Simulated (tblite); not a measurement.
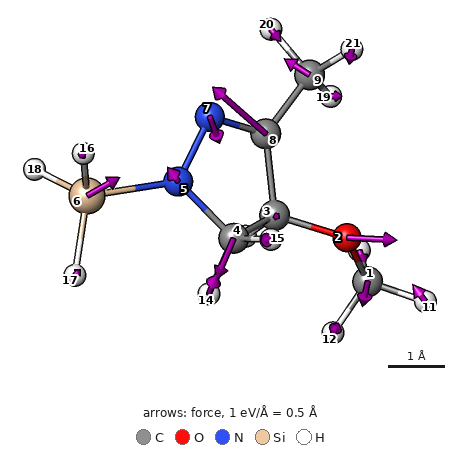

Starting geometry of C₅H₁₂N₂OSi with the computed forces as purple arrows. The picture is a ball-and-stick view, seen at a tilt.

Method: tblite, GFN2-xTB geometry optimisation, gas phase. 

### Is this structure relaxed? If not, where do the atoms go?

It isn't relaxed: the largest force vector, on a C atom, is 3.10 eV/Å. The final displacements have little in common with the starting forces (cosine between the two patterns 0.11). The atom that moves furthest after the best rigid fit is an H atom (1.97 Å). By element the largest moves are H 1.97 Å, C 0.98 Å, Si 0.46 Å, N 0.34 Å, O 0.22 Å. Near-neighbour distances that change, for instance: N–Si 1.787 → 1.728 Å, N–N 1.401 → 1.350 Å, C–N 1.313 → 1.271 Å, C–O 1.371 → 1.411 Å. Bond angles that change, for instance: Si–N–N 128.9° → 121.1°, C–C–H 106.1° → 113.2°, C–C–C 129.0° → 122.6°. Among other motions, torsion angles change about N–Si by about 85°, C–O by about 45°, C–C by about 40°. After 199 geometry steps the energy has fallen by 0.798 eV. Cost: 1.4 s on 1 thread of Arm Neoverse V2, with other jobs on the host.
